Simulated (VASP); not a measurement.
# Electron bands of 1T-ZrSe₂ monolayer

1T-ZrSe₂ monolayer, with a = 3.751 Å in the plane. The bands below were computed with PBE in VASP (a plane-wave cutoff of 350 eV and 9 × 9 × 1 k-points). Dots are the computed points. Zero is the top of the valence band.

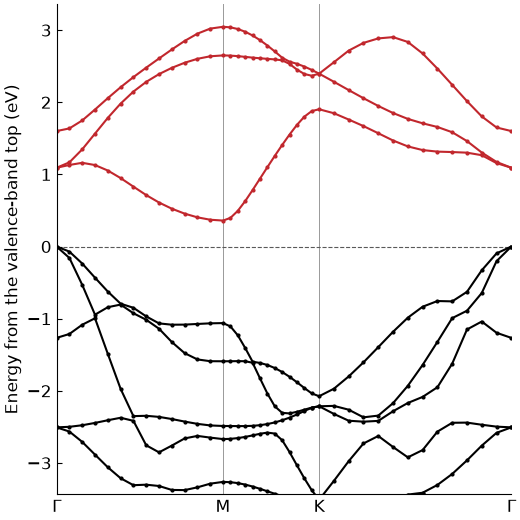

On the lines shown, the highest filled state is at Γ, the lowest empty one at M. The gap between them is 0.36 eV and indirect; the smallest vertical gap is 1.09 eV, at Γ. Gaps from PBE tend to fall short of measured ones, often by a third or more. The run leaves out spin–orbit coupling, which splits some of these bands by up to a few tenths of an eV.

| point | highest filled (eV) | lowest empty (eV) | difference (eV) |
| --- | --- | --- | --- |
| Γ | 0.00 | 1.09 | 1.09 |
| M | −1.06 | 0.36 | 1.42 |
| K | −2.08 | 1.90 | 3.98 |

Cost of the run (VASP, SCF and bands, PBE+D3(BJ), ZrSe2, 3 atoms, k-mesh 9×9×1, cutoff 350 eV): 31 s of wall time on 4 MPI ranks of Intel Xeon Platinum 8259CL at 2.50GHz (Skylake/Cascade Lake), shared host.
